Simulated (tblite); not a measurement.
Geometry relaxation of C₃H₁₂OSi₂ (part 1 of 4)

C₃H₁₂OSi₂, SMILES COCC([SiH3])[SiH3], computed with GFN2-xTB geometry optimisation, gas phase (tblite 0.8.0).

It belongs to a series of runs on one base structure; here: H on C replaced by CH2OCH3.

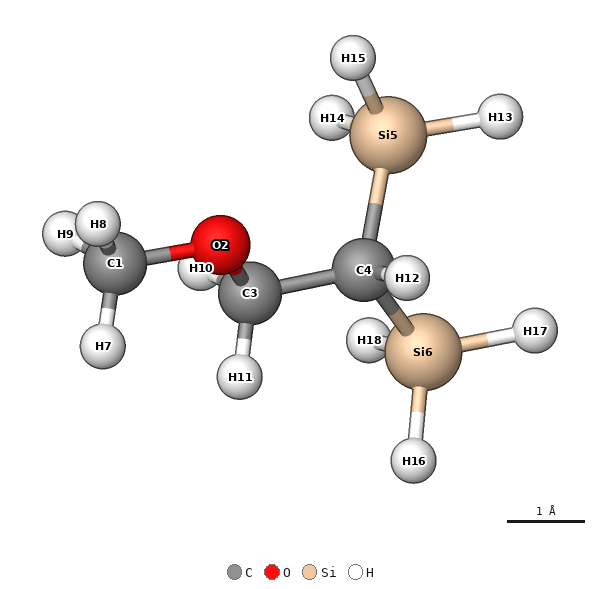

Figure 1. The input geometry (ball-and-stick view, seen at a tilt; atoms are numbered from 1 in the order of the input). Bond lengths as drawn: C–C 1.54 Å, C–H 1.09 to 1.10 Å, C–O 1.41 to 1.43 Å, C–Si 1.87 to 1.89 Å and H–Si 1.48 to 1.49 Å.

Input file
```
{"job": {"kind": "relax", "xc": "GFN2-xTB", "basis": "xTB"}, "charge": 0, "multiplicity": 1}
C      2.735800    -0.910200    -0.701900
O      1.751700    -0.277200     0.119100
C      0.535200    -0.065600    -0.560900
C     -0.459300     0.618700     0.387400
Si    -1.205000    -0.535100     1.686200
Si    -1.964600     1.332200    -0.454800
H      2.957300    -0.273000    -1.568600
H      3.647100    -1.041800    -0.112800
H      2.376700    -1.890600    -1.032100
H      0.139200    -1.018000    -0.944400
H      0.731500     0.589600    -1.423100
H      0.059100     1.410100     0.933900
H     -2.138000     0.195400     2.592400
H     -1.936200    -1.647600     1.022200
H     -0.152200    -1.124500     2.534900
H     -1.512700     2.312000    -1.462200
H     -2.845900     2.056600     0.499200
H     -2.728500     0.275200    -1.166200
```

The first line tells a small driver script what to run in tblite; the rest is the geometry in Å.

Launch command:
```bash
OMP_NUM_THREADS=1 python <driver script> task.json out
```

What the program printed
```
step      E/eV     max force
  0    -545.35578    1.248
  1    -545.40960    0.609
  2    -545.43742    0.321
  3    -545.44866    0.378
  4    -545.46397    0.332
  5    -545.47445    0.250
  6    -545.48253    0.214
  7    -545.48736    0.170
  8    -545.49157    0.149
  9    -545.49518    0.161
 10    -545.49861    0.154
 11    -545.50215    0.162
 12    -545.50629    0.185
 13    -545.51110    0.177
 14    -545.51590    0.188
 15    -545.51973    0.144
 16    -545.52267    0.141
 17    -545.52522    0.124
 18    -545.52744    0.114
 19    -545.52942    0.112
 20    -545.53143    0.102
 21    -545.53357    0.119
 22    -545.53582    0.130
 23    -545.53810    0.113
 24    -545.54028    0.099
 25    -545.54209    0.092
 26    -545.54337    0.081
 27    -545.54421    0.068
 28    -545.54488    0.076
 29    -545.54552    0.073
 30    -545.54602    0.050
 31    -545.54631    0.038
 32    -545.54650    0.042
 33    -545.54673    0.047
 34    -545.54707    0.052
 35    -545.54748    0.054
 36    -545.54789    0.057
 37    -545.54831    0.064
 38    -545.54884    0.074
 39    -545.54961    0.087
 40    -545.55059    0.095
 41    -545.55163    0.078
 42    -545.55272    0.086
 43    -545.55401    0.117
 44    -545.55567    0.115
 45    -545.55756    0.127
 46    -545.55934    0.113
 47    -545.56082    0.106
 48    -545.56214    0.127
 49    -545.56343    0.113
 50    -545.56457    0.092
 51    -545.56539    0.079
 52    -545.56589    0.098
 53    -545.56655    0.078
 54    -545.56720    0.058
 55    -545.56789    0.042
 56    -545.56821    0.039
 57    -545.56855    0.044
 58    -545.56890    0.044
 59    -545.56938    0.047
 60    -545.56991    0.052
 61    -545.57043    0.051
 62    -545.57092    0.068
 63    -545.57142    0.066
 64    -545.57198    0.057
 65    -545.57260    0.054
 66    -545.57321    0.063
 67    -545.57376    0.086
 68    -545.57434    0.070
 69    -545.57518    0.063
 70    -545.57592    0.070
 71    -545.57720    0.117
 72    -545.57874    0.099
 73    -545.58026    0.108
 74    -545.58127    0.088
 75    -545.58236    0.074
 76    -545.58313    0.069
 77    -545.58468    0.064
 78    -545.58581    0.068
 79    -545.58697    0.071
 80    -545.58806    0.073
 81    -545.58925    0.063
 82    -545.59010    0.047
 83    -545.59057    0.053
 84    -545.59094    0.051
 85    -545.59126    0.048
 86    -545.59187    0.054
 87    -545.59229    0.058
 88    -545.59301    0.050
 89    -545.59356    0.049
 90    -545.59401    0.046
 91    -545.59428    0.040
 92    -545.59449    0.034
 93    -545.59465    0.028
 94    -545.59483    0.029
 95    -545.59502    0.029
 96    -545.59520    0.028
 97    -545.59536    0.027
 98    -545.59552    0.028
 99    -545.59568    0.034
100    -545.59581    0.023
101    -545.59588    0.020
102    -545.59593    0.021
103    -545.59600    0.022
104    -545.59611    0.037
105    -545.59627    0.041
106    -545.59641    0.030
107    -545.59650    0.018
108    -545.59656    0.019
109    -545.59663    0.024
110    -545.59673    0.027
111    -545.59683    0.022
112    -545.59691    0.023
113    -545.59698    0.020
114    -545.59705    0.021
115    -545.59713    0.023
116    -545.59723    0.021
117    -545.59731    0.020
118    -545.59739    0.018
119    -545.59745    0.019
120    -545.59751    0.018
121    -545.59759    0.018
122    -545.59766    0.016
123    -545.59772    0.016
124    -545.59777    0.015
125    -545.59781    0.013
126    -545.59785    0.014
127    -545.59788    0.013
128    -545.59791    0.009
```

Trajectory as extended XYZ (Å, eV, eV/Å), 45 of the 129 frames kept, from step=0 to step=128
```
18
Properties=species:S:1:pos:R:3:forces:R:3 step=0 energy=-545.35578
C     2.7358   -0.9102   -0.7019   -0.4080   0.3730   0.3950
O     1.7517   -0.2772    0.1191    0.4860  -0.4670  -0.2150
C     0.5352   -0.0656   -0.5609   -0.1010   0.4610   0.3420
C    -0.4593    0.6187    0.3874    0.2330  -0.4240   0.2390
Si   -1.2050   -0.5351    1.6862    0.0800  -0.7310   0.7630
Si   -1.9646    1.3322   -0.4548   -0.6890   0.6520  -0.8110
H     2.9573   -0.2730   -1.5686   -0.0170  -0.1440  -0.0120
H     3.6471   -1.0418   -0.1128   -0.2570   0.1060   0.0430
H     2.3767   -1.8906   -1.0321    0.0210   0.0330  -0.0910
H     0.1392   -1.0180   -0.9444   -0.0680   0.0240   0.0490
H     0.7315    0.5896   -1.4231   -0.0430   0.0250  -0.1630
H     0.0591    1.4101    0.9339    0.1460  -0.0080  -0.1990
H    -2.1380    0.1954    2.5924    0.2700  -0.1710  -0.3470
H    -1.9362   -1.6476    1.0222    0.1440   0.2970   0.1340
H    -0.1522   -1.1245    2.5349   -0.1420   0.0680  -0.1320
H    -1.5127    2.3120   -1.4622   -0.0850  -0.0730   0.0360
H    -2.8459    2.0566    0.4992    0.2700  -0.2710  -0.2350
H    -2.7285    0.2752   -1.1662    0.1590   0.2500   0.2030
18
Properties=species:S:1:pos:R:3:forces:R:3 step=3 energy=-545.44866
C     2.7225   -0.9017   -0.6939    0.0020  -0.0610  -0.0670
O     1.7605   -0.2914    0.1196   -0.1990   0.0720   0.1270
C     0.5341   -0.0529   -0.5491   -0.0710  -0.0260   0.0300
C    -0.4665    0.6034    0.4012   -0.1810   0.0400  -0.0040
Si   -1.1983   -0.5667    1.7169    0.1380   0.0050  -0.0530
Si   -1.9827    1.3559   -0.4865    0.2620  -0.0600   0.0280
H     2.9557   -0.2810   -1.5694   -0.0360  -0.0160  -0.0270
H     3.6314   -1.0344   -0.1080   -0.0970   0.0690   0.1000
H     2.3788   -1.8862   -1.0374   -0.0070   0.0030  -0.0610
H     0.1372   -1.0093   -0.9384   -0.0160   0.1010   0.0630
H     0.7285    0.5913   -1.4283   -0.0380   0.0130   0.0960
H     0.0659    1.4080    0.9216   -0.0340  -0.0710  -0.0960
H    -2.1239    0.1863    2.5740    0.0440  -0.0320  -0.0610
H    -1.9300   -1.6341    1.0292   -0.0200  -0.0320   0.0180
H    -0.1507   -1.1274    2.5362    0.2470  -0.1870   0.2170
H    -1.5151    2.3161   -1.4691    0.0380   0.1980  -0.2430
H    -2.8332    2.0431    0.4875    0.0200  -0.0390  -0.0380
H    -2.7230    0.2872   -1.1577   -0.0500   0.0220  -0.0290
18
Properties=species:S:1:pos:R:3:forces:R:3 step=6 energy=-545.48253
C     2.7091   -0.9004   -0.6923   -0.0710   0.0410   0.0780
O     1.7428   -0.2937    0.1318    0.0000  -0.0140  -0.0950
C     0.5217   -0.0467   -0.5375   -0.0380  -0.0520  -0.0630
C    -0.4866    0.5976    0.4072    0.1960   0.0160  -0.0840
Si   -1.1690   -0.5894    1.7326    0.1430   0.0250  -0.0400
Si   -1.9619    1.3679   -0.5093    0.0020   0.0340  -0.0610
H     2.9478   -0.2870   -1.5722   -0.0770   0.0700   0.0660
H     3.6071   -1.0199   -0.0900   -0.0150   0.0030   0.0420
H     2.3776   -1.8838   -1.0487   -0.0570  -0.0160   0.0410
H     0.1302   -0.9946   -0.9278   -0.1140  -0.1420  -0.0670
H     0.7205    0.5956   -1.4160   -0.0280   0.0630   0.0920
H     0.0645    1.3989    0.9030   -0.0520   0.0800   0.1140
H    -2.1085    0.1761    2.5552    0.0200  -0.0050   0.0720
H    -1.9281   -1.6318    1.0367    0.0350  -0.0990   0.0250
H    -0.1168   -1.1552    2.5656    0.0440  -0.0590   0.0180
H    -1.5123    2.3438   -1.5060    0.0010  -0.0210  -0.0220
H    -2.8212    2.0293    0.4734    0.0150   0.0430  -0.0320
H    -2.7258    0.2996   -1.1574   -0.0020   0.0320  -0.0850
18
Properties=species:S:1:pos:R:3:forces:R:3 step=9 energy=-545.49518
C     2.6991   -0.8984   -0.6862    0.0290  -0.0300  -0.0220
O     1.7319   -0.2953    0.1294   -0.0470  -0.0510   0.0500
C     0.5140   -0.0529   -0.5419    0.0110  -0.0060  -0.0200
C    -0.4788    0.5993    0.4024   -0.1040   0.0170   0.0760
Si   -1.1437   -0.5945    1.7331   -0.0560  -0.0380   0.0400
Si   -1.9520    1.3737   -0.5225   -0.0580  -0.0080  -0.0030
H     2.9351   -0.2805   -1.5644   -0.0370   0.0380   0.0560
H     3.5950   -1.0140   -0.0782   -0.0260  -0.0100  -0.0020
H     2.3703   -1.8835   -1.0468   -0.0210   0.0250   0.0600
H     0.1143   -1.0033   -0.9319   -0.0290   0.0290  -0.0450
H     0.7142    0.6049   -1.4032   -0.0030   0.0060  -0.0990
H     0.0585    1.4049    0.9091    0.0200   0.0250   0.0150
H    -2.0971    0.1698    2.5559    0.1300  -0.0680   0.0070
H    -1.9203   -1.6420    1.0443    0.1410   0.0070   0.0770
H    -0.0981   -1.1731    2.5783   -0.0390   0.0210  -0.0860
H    -1.5104    2.3522   -1.5236    0.0100  -0.0560   0.0200
H    -2.8143    2.0301    0.4634    0.0400   0.0460  -0.0500
H    -2.7266    0.3088   -1.1689    0.0410   0.0520  -0.0730
18
Properties=species:S:1:pos:R:3:forces:R:3 step=12 energy=-545.50629
C     2.6900   -0.8985   -0.6796   -0.0600   0.0190   0.0470
O     1.7139   -0.3064    0.1331   -0.0800  -0.0160   0.0590
C     0.5044   -0.0564   -0.5478   -0.0780   0.1080   0.0640
C    -0.4830    0.6032    0.4065   -0.0520  -0.0020  -0.0390
Si   -1.1248   -0.6035    1.7379    0.0230   0.0510  -0.0460
Si   -1.9502    1.3781   -0.5351    0.0600  -0.0420   0.0720
H     2.9167   -0.2670   -1.5480    0.0190  -0.0050  -0.0120
H     3.5809   -1.0106   -0.0664    0.0270  -0.0160   0.0030
H     2.3593   -1.8813   -1.0360    0.0220  -0.0400  -0.0340
H     0.0939   -1.0057   -0.9439    0.0400   0.1800   0.0100
H     0.7074    0.6126   -1.4050    0.0050  -0.1090  -0.0200
H     0.0541    1.4132    0.9168   -0.0210  -0.1040  -0.0960
H    -2.0664    0.1542    2.5619   -0.0030   0.0250   0.1150
H    -1.8899   -1.6549    1.0631    0.0370  -0.0980  -0.0220
H    -0.0849   -1.1875    2.5764    0.0650   0.0020  -0.0290
H    -1.5063    2.3504   -1.5374    0.0450  -0.0150  -0.0060
H    -2.8026    2.0409    0.4463   -0.0450   0.0860   0.0170
H    -2.7214    0.3252   -1.1945   -0.0050  -0.0240  -0.0810
18
Properties=species:S:1:pos:R:3:forces:R:3 step=15 energy=-545.51973
C     2.6698   -0.8969   -0.6643   -0.0530   0.0050   0.0480
O     1.6795   -0.3233    0.1476    0.0410   0.0370  -0.0110
C     0.4841   -0.0470   -0.5477    0.0520  -0.0250  -0.0150
C    -0.4976    0.6070    0.4073    0.0460  -0.0250  -0.0780
Si   -1.0997   -0.6104    1.7403   -0.0030  -0.0260   0.0280
Si   -1.9461    1.3802   -0.5439   -0.1140   0.0680  -0.0550
H     2.8946   -0.2514   -1.5257   -0.0050  -0.0710   0.0350
H     3.5637   -1.0084   -0.0516   -0.0520   0.0100  -0.0010
H     2.3491   -1.8823   -1.0266    0.0440   0.0120  -0.0640
H     0.0713   -0.9825   -0.9590   -0.0520  -0.0100   0.0040
H     0.7003    0.6080   -1.4120    0.0520   0.0230   0.0690
H     0.0467    1.4106    0.9131   -0.0070   0.0030  -0.0310
H    -2.0248    0.1366    2.5884   -0.0560   0.0410   0.1150
H    -1.8422   -1.6866    1.0849   -0.0320  -0.0870  -0.0690
H    -0.0574   -1.2039    2.5668    0.1280   0.0320  -0.0140
H    -1.4931    2.3435   -1.5540    0.0660  -0.0130   0.0270
H    -2.7936    2.0688    0.4250   -0.0590   0.0430   0.0060
H    -2.7133    0.3445   -1.2403    0.0040  -0.0180   0.0050
18
Properties=species:S:1:pos:R:3:forces:R:3 step=17 energy=-545.52522
C     2.6588   -0.8966   -0.6555    0.0460  -0.0420  -0.0300
O     1.6682   -0.3268    0.1536    0.0300   0.0080  -0.0040
C     0.4795   -0.0444   -0.5481    0.0270  -0.0630  -0.0320
C    -0.5023    0.6070    0.4021   -0.0700   0.0010   0.0270
Si   -1.0914   -0.6139    1.7424   -0.0630  -0.0550   0.0540
Si   -1.9515    1.3845   -0.5491   -0.0690   0.0360  -0.0260
H     2.8865   -0.2508   -1.5152   -0.0090  -0.0310   0.0140
H     3.5541   -1.0072   -0.0460   -0.0390   0.0030   0.0380
H     2.3488   -1.8823   -1.0281    0.0040   0.0210  -0.0210
H     0.0600   -0.9722   -0.9642   -0.0420  -0.1000  -0.0130
H     0.7021    0.6067   -1.4103    0.0740   0.0960   0.0250
H     0.0432    1.4084    0.9079   -0.0070   0.0490  -0.0060
H    -2.0132    0.1331    2.6079    0.0290  -0.0410   0.0080
H    -1.8262   -1.7055    1.0876    0.0110   0.0260  -0.0080
H    -0.0371   -1.2070    2.5613    0.0710   0.0730  -0.0530
H    -1.4825    2.3399   -1.5582    0.0590   0.0120   0.0160
H    -2.7956    2.0836    0.4179   -0.0440   0.0080  -0.0230
H    -2.7103    0.3497   -1.2578   -0.0060  -0.0040   0.0340
18
Properties=species:S:1:pos:R:3:forces:R:3 step=20 energy=-545.53143
C     2.6507   -0.9000   -0.6480    0.0160   0.0020  -0.0150
O     1.6570   -0.3321    0.1584   -0.0550  -0.0670  -0.0240
C     0.4732   -0.0468   -0.5511   -0.0730   0.0280   0.0230
C    -0.5148    0.6065    0.3995   -0.0220  -0.0120   0.0270
Si   -1.0864   -0.6231    1.7496    0.0360   0.0370  -0.0450
Si   -1.9626    1.3930   -0.5573    0.0790  -0.0310   0.0370
H     2.8768   -0.2521   -1.5032    0.0370   0.0360  -0.0460
H     3.5400   -1.0062   -0.0328    0.0290  -0.0280   0.0500
H     2.3478   -1.8815   -1.0322   -0.0260  -0.0370   0.0150
H     0.0436   -0.9721   -0.9718    0.0630   0.0090  -0.0050
H     0.7125    0.6163   -1.4032   -0.0110  -0.0050   0.0470
H     0.0359    1.4109    0.9005   -0.0650  -0.0110  -0.0150
H    -1.9958    0.1225    2.6312    0.0270  -0.0720  -0.0200
H    -1.8065   -1.7237    1.0906    0.0000   0.0540   0.0260
H    -0.0044   -1.2006    2.5476    0.0170   0.0790  -0.0630
H    -1.4626    2.3383   -1.5615    0.0260   0.0240   0.0150
H    -2.8044    2.1017    0.4059   -0.0410  -0.0100  -0.0440
H    -2.7087    0.3553   -1.2738   -0.0370   0.0050   0.0370
18
Properties=species:S:1:pos:R:3:forces:R:3 step=23 energy=-545.53810
C     2.6432   -0.9043   -0.6419   -0.0590   0.0120   0.0280
O     1.6357   -0.3503    0.1615    0.0120  -0.0380   0.0320
C     0.4571   -0.0470   -0.5518    0.0640   0.0000   0.0220
C    -0.5326    0.6043    0.4003    0.0830   0.0000  -0.0740
Si   -1.0742   -0.6291    1.7516    0.0740   0.0360  -0.0430
Si   -1.9655    1.3991   -0.5633   -0.0050   0.0030  -0.0310
H     2.8710   -0.2482   -1.4939    0.0370  -0.0160   0.0460
H     3.5252   -1.0096   -0.0104   -0.0470  -0.0200  -0.0550
H     2.3428   -1.8853   -1.0333    0.0290  -0.0030   0.0140
H     0.0330   -0.9705   -0.9832    0.0210   0.0800  -0.0350
H     0.7209    0.6276   -1.3879   -0.1030  -0.0430   0.0160
H     0.0168    1.4139    0.8915   -0.0300   0.0000   0.0410
H    -1.9697    0.0967    2.6555   -0.0410  -0.0250   0.0170
H    -1.7823   -1.7359    1.0996   -0.0450   0.0010   0.0040
H     0.0378   -1.1796    2.5201    0.0520   0.0320  -0.0140
H    -1.4352    2.3393   -1.5618   -0.0140  -0.0120   0.0490
H    -2.8203    2.1208    0.3821   -0.0030  -0.0360  -0.0590
H    -2.7125    0.3646   -1.2862   -0.0260   0.0290   0.0420
```

Time and hardware: the GFN2-xTB geometry optimisation behind this (18 atoms in its input) took 0.92 s on one thread of Arm Neoverse V1, with a peak memory of 0.18 GiB. The host was shared, so the time is rough.
